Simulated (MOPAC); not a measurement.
# BSiN2H7O (SMILES NB(N)O[SiH3]) at PM6

What is the adiabatic ionisation energy of BSiN2H7O at PM6? 

The calculation is run with MOPAC 23.2.5.

2 further runs of the same task are left out: 1 that didn't finish, 1 set aside as unsound or not needed.

**1. The molecule**

BSiN2H7O: 12 atoms, total charge 0, spin state singlet. As SMILES, `NB(N)O[SiH3]`. All atoms were displaced at random from a relaxed shape. The run starts from this shape.

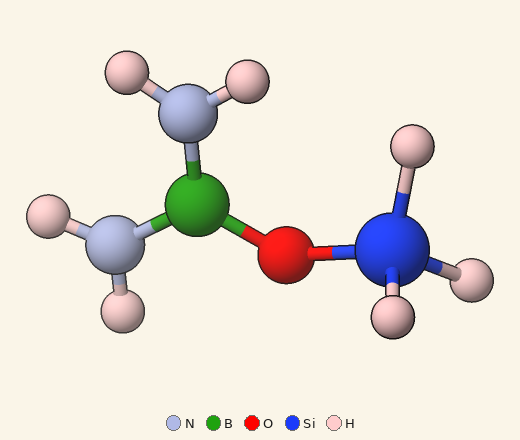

The structure, seen from a chosen angle (nitrogen light blue, boron green, oxygen red, silicon blue, hydrogen pink).

**2. A structure relaxation at PM6**

The input, mol.mop:

```
PM6 MULLIK EF GRADIENTS CYCLES=300 GNORM=0.01 DISP SINGLET AUX(PRECISION=6) T=10M THREADS=1
BH7N2OSi charge 0

N     -0.958250     1.052859     0.647899
B     -0.305890    -0.187856     0.681984
N     -0.435899    -1.031830     1.811273
O      0.433137    -0.638314    -0.392554
Si     1.041792    -0.008202    -1.757054
H     -0.931001     1.631086    -0.179490
H     -1.528486     1.415800     1.372775
H      0.057285    -1.917124     1.825376
H     -0.942919    -0.854631     2.631139
H      0.206018     1.142287    -2.219369
H      1.035882    -1.062705    -2.804195
H      2.419445     0.458567    -1.547642
```

The run is started by

```console
mopac mol.mop
```

mol.out:

```text
MOPAC v23.2.5
PM6 CALCULATION RESULTS
[...]
 *  GNORM      - EXIT WHEN GRADIENT NORM DROPS BELOW 0.010
[...]
           Empirical Formula: H7 N2 O B Si  =    12 atoms
      MOLECULAR POINT GROUP   :   C1
[...]
 CYCLE:     1 TIME:   0.004 TIME LEFT: 10.00M  GRAD.:    91.454 HEAT: -128.3311
[...]
 CYCLE:    86 TIME:   0.004 TIME LEFT: 10.00M  GRAD.:     0.024 HEAT: -139.7159
[...]
     SCF FIELD WAS ACHIEVED
[...]
                              SUM =       -139.71595 KCAL/MOL = FINAL HEAT OF FORMATION
          TOTAL ENERGY            =       -878.56567 EV
          ELECTRONIC ENERGY       =      -2926.76626 EV
          CORE-CORE REPULSION     =       2048.20059 EV
          COSMO AREA              =        138.13 SQUARE ANGSTROMS
          COSMO VOLUME            =        127.35 CUBIC ANGSTROMS
          GRADIENT NORM           =          0.02397          =       0.00692 PER ATOM
          IONIZATION POTENTIAL    =          9.505099 EV
          HOMO LUMO ENERGIES (EV) =         -9.505  0.274
          NO. OF FILLED LEVELS    =         15
          MOLECULAR WEIGHT        =         89.9636         POINT GROUP:  C1
[...]
                             CARTESIAN COORDINATES
   1    N       -1.080007143     1.215333901     0.989298810
   2    B       -0.408607509    -0.030397955     0.734934904
   3    N       -0.411019152    -1.194912988     1.578018283
   4    O        0.323052296    -0.118443123    -0.457113073
   5   Si        1.161155858    -0.219290364    -1.827270853
   6    H       -1.174676064     1.856749300     0.228502610
   7    H       -1.829548555     1.248014258     1.645653355
   8    H        0.264799973    -1.907152433     1.390749574
   9    H       -0.656673301    -1.108520468     2.540200638
  10    H        0.518993673     0.622682386    -2.834811582
  11    H        1.175411152    -1.612821903    -2.267955902
  12    H        2.523963757     0.243936032    -1.572429700
[...]
              NET ATOMIC CHARGES AND DIPOLE CONTRIBUTIONS
  ATOM NO.   TYPE          CHARGE      No. of ELECS.   s-Pop       p-Pop       d-Pop
    1          N          -0.548822        5.5488     1.48354     4.06528
    2          B           0.454218        2.5458     0.85865     1.68713
    3          N          -0.548836        5.5488     1.48321     4.06563
    4          O          -0.513934        6.5139     1.58813     4.92580
    5         Si           0.240314        3.7597     1.15528     1.66880     0.93560
    6          H           0.245577        0.7544     0.75442
    7          H           0.239047        0.7610     0.76095
    8          H           0.245672        0.7543     0.75433
    9          H           0.239114        0.7609     0.76089
   10          H          -0.018380        1.0184     1.01838
   11          H          -0.017324        1.0173     1.01732
   12          H          -0.016647        1.0166     1.01665
 DIPOLE           X         Y         Z       TOTAL
 POINT-CHG.    -0.692     0.078     1.137     1.333
 HYBRID        -0.465     0.056     0.728     0.866
 SUM           -1.157     0.134     1.865     2.199
[...]
 * JOB ENDED NORMALLY *
[...]
```

It took 0.3 s on 1 thread of Arm Neoverse V2, shared host.

The path in brief:

```
step  energy from the first frame kept (eV)  largest force (eV/Å)
   0                                 0.0000                2.1070
   4                                -0.1903                0.9437
   8                                -0.2479                0.7886
  12                                -0.3412                0.5757
  16                                -0.4381                0.3631
  20                                -0.4713                0.1025
  24                                -0.4768                0.1015
  28                                -0.4873                0.1293
  32                                -0.4917                0.0394
  36                                -0.4925                0.0476
  40                                -0.4935                0.0178
  44                                -0.4936                0.0106
  48                                -0.4937                0.0033
  52                                -0.4937                0.0037
  56                                -0.4937                0.0016
  60                                -0.4937                0.0014
  64                                -0.4937                0.0009
  68                                -0.4937                0.0013
  72                                -0.4937                0.0005
  76                                -0.4937                0.0005
  80                                -0.4937                0.0007
  84                                -0.4937                0.0008
  85                                -0.4937                0.0007
```

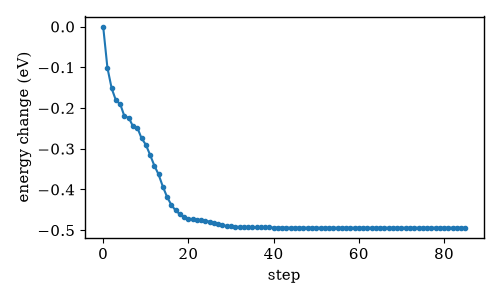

Energy along the run.

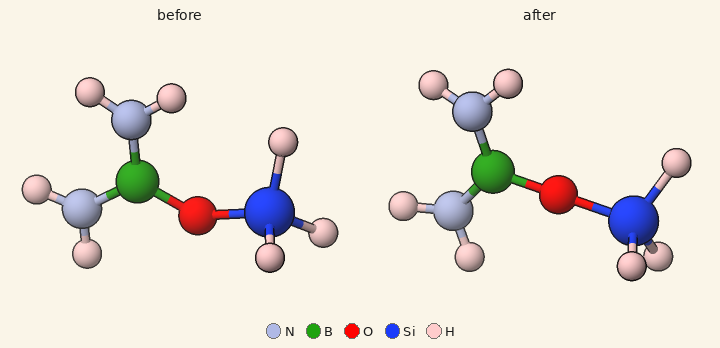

Before and after, at one scale.

After the run. Bond lengths: N1–B2 1.438 Å, B2–N3 1.438 Å, B2–O4 1.401 Å, O4–Si5 1.609 Å, N1–H6 1.000 Å, N1–H7 0.997 Å, N3–H8 1.000 Å, N3–H9 0.997 Å, Si5–H10 1.462 Å, Si5–H11 1.462 Å, Si5–H12 1.462 Å. Some angles: N1–B2–N3 126.7°, N1–B2–O4 116.7°, N3–B2–O4 116.7°, B2–O4–Si5 179.9°, B2–N1–H6 117.7°, B2–N1–H7 119.7°, B2–N3–H8 117.8°, B2–N3–H9 119.8°, O4–Si5–H10 108.8°, O4–Si5–H11 108.8°.

**3. The doublet cation: a geometry optimisation at PM6**

The input, input.mop:

```
PM6 CHARGE=1 UHF DOUBLET CYCLES=300 GNORM=0.05 DISP AUX(PRECISION=6) THREADS=1
PM6 optimise

N -1.080007 1 1.215334 1 0.989299 1
B -0.408608 1 -0.030398 1 0.734935 1
N -0.411019 1 -1.194913 1 1.578018 1
O 0.323052 1 -0.118443 1 -0.457113 1
Si 1.161156 1 -0.219290 1 -1.827271 1
H -1.174676 1 1.856749 1 0.228503 1
H -1.829549 1 1.248014 1 1.645653 1
H 0.264800 1 -1.907152 1 1.390750 1
H -0.656673 1 -1.108520 1 2.540201 1
H 0.518994 1 0.622682 1 -2.834812 1
H 1.175411 1 -1.612822 1 -2.267956 1
H 2.523964 1 0.243936 1 -1.572430 1
```

The run is started by

```console
mopac input.mop
```

input.out, shortened:

```text
MOPAC v23.2.5
PM6 CALCULATION RESULTS
[...]
 *  GNORM      - EXIT WHEN GRADIENT NORM DROPS BELOW 0.050
[...]
           Empirical Formula: H7 N2 O B Si  =    12 atoms
      MOLECULAR POINT GROUP   :   C1
[...]
 CYCLE:     1 TIME:   0.012 TIME LEFT:  2.00D  GRAD.:   123.155 HEAT:  68.48715
[...]
 CYCLE:    57 TIME:   0.004 TIME LEFT:  2.00D  GRAD.:     0.048 HEAT:  57.37446
[...]
     SCF FIELD WAS ACHIEVED
[...]
                              SUM =         57.37446 KCAL/MOL = FINAL HEAT OF FORMATION
          TOTAL ENERGY            =       -870.01902 EV
          ELECTRONIC ENERGY       =      -2903.85387 EV
          CORE-CORE REPULSION     =       2033.83485 EV
          COSMO AREA              =        140.02 SQUARE ANGSTROMS
          COSMO VOLUME            =        128.52 CUBIC ANGSTROMS
          GRADIENT NORM           =          0.04828          =       0.01394 PER ATOM
          IONIZATION POTENTIAL    =         14.397012 EV
          ALPHA SOMO LUMO (EV)    =        -14.480 -4.580
          BETA  SOMO LUMO (EV)    =        -14.397 -7.603
          NO. OF ALPHA ELECTRONS  =         15
          NO. OF BETA  ELECTRONS  =         14
          MOLECULAR WEIGHT        =         89.9636         POINT GROUP:  C1
[...]
                             CARTESIAN COORDINATES
[...]
              NET ATOMIC CHARGES AND DIPOLE CONTRIBUTIONS
  ATOM NO.   TYPE          CHARGE      No. of ELECS.   s-Pop       p-Pop       d-Pop
    1          N          -0.412239        5.4122     1.44865     3.96359
    2          B           0.508625        2.4914     0.81407     1.67730
    3          N          -0.040500        5.0405     1.49809     3.54241
    4          O          -0.566896        6.5669     1.59368     4.97322
    5         Si           0.444110        3.5559     1.18224     1.66546     0.70819
    6          H           0.287839        0.7122     0.71216
    7          H           0.269926        0.7301     0.73007
    8          H           0.277374        0.7226     0.72263
    9          H           0.264512        0.7355     0.73549
   10          H          -0.009014        1.0090     1.00901
   11          H          -0.014287        1.0143     1.01429
   12          H          -0.009450        1.0094     1.00945
 DIPOLE           X         Y         Z       TOTAL
[...]
                    (S**2)  =    0.778776
[...]
 * JOB ENDED NORMALLY *
[...]
```

Wall time 0.28 s (1 thread of Arm Neoverse V2, shared host).

The path in brief:

```
step  energy from the first frame kept (eV)  largest force (eV/Å)
   0                                 0.0000                3.3648
   3                                -0.3549                1.8899
   6                                -0.4644                0.3532
   9                                -0.4693                0.4699
  12                                -0.4745                0.0669
  15                                -0.4780                0.0554
  18                                -0.4808                0.0422
  21                                -0.4812                0.0112
  24                                -0.4813                0.0122
  27                                -0.4815                0.0270
  30                                -0.4818                0.0156
  33                                -0.4818                0.0075
  36                                -0.4818                0.0035
  39                                -0.4819                0.0036
  42                                -0.4819                0.0055
  45                                -0.4819                0.0027
  48                                -0.4819                0.0024
  51                                -0.4819                0.0013
  54                                -0.4819                0.0024
  56                                -0.4819                0.0009
```

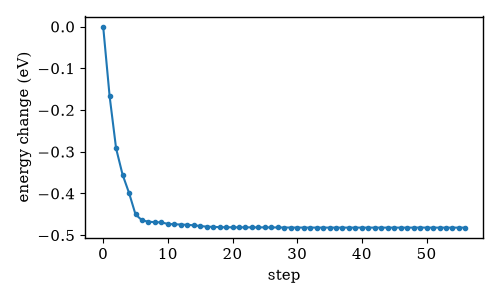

Energy along the run.

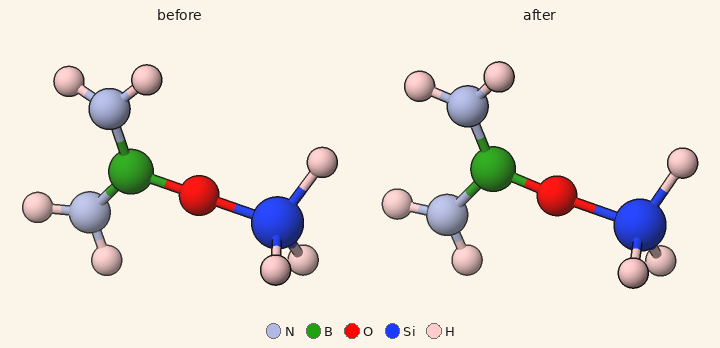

Before and after, at one scale.

After the run. Bond lengths: N1–B2 1.400 Å, B2–N3 1.530 Å, B2–O4 1.334 Å, O4–Si5 1.706 Å, N1–H6 1.012 Å, N1–H7 1.002 Å, N3–H8 1.014 Å, N3–H9 1.008 Å, Si5–H10 1.465 Å, Si5–H11 1.466 Å, Si5–H12 1.466 Å. Some angles: N1–B2–N3 121.0°, N1–B2–O4 126.3°, N3–B2–O4 112.7°, B2–O4–Si5 176.0°, B2–N1–H6 119.5°, B2–N1–H7 126.1°, B2–N3–H8 119.4°, B2–N3–H9 125.1°, O4–Si5–H10 106.6°, O4–Si5–H11 104.6°.

**4. What came out**

Level: PM6.

```
                                                               quantity            value
                                    run 1, PM6: total energy at the end     -32.28669 Eh
                                              run 1, PM6: dipole moment           2.20 D
                                                run 1, PM6: HOMO energy         -9.51 eV
                                                run 1, PM6: LUMO energy          0.27 eV
                                              run 1, PM6: HOMO–LUMO gap          9.78 eV
                                          run 1, PM6: heat of formation  -139.7 kcal/mol
                                doublet cation: total energy at the end     -31.97261 Eh
                             doublet cation: HOMO energy (over α and β)        -14.40 eV
                             doublet cation: LUMO energy (over α and β)         -7.60 eV
                                      doublet cation: heat of formation    57.4 kcal/mol
                                                   doublet cation: ⟨S²⟩            0.779
adiabatic ionisation energy (to the doublet cation, no zero-point term)         8.547 eV
```

What this shows: The adiabatic ionisation energy (to the doublet cation, no zero-point term) is 8.55 eV (197 kcal/mol). The optimisation (run 1, PM6) took 85 steps and changed the energy by -0.494 eV. Mulliken charges (run 1, PM6) run from -0.75 on N3 to +0.66 on B2. The optimisation (doublet cation) took 56 steps and changed the energy by -0.482 eV.
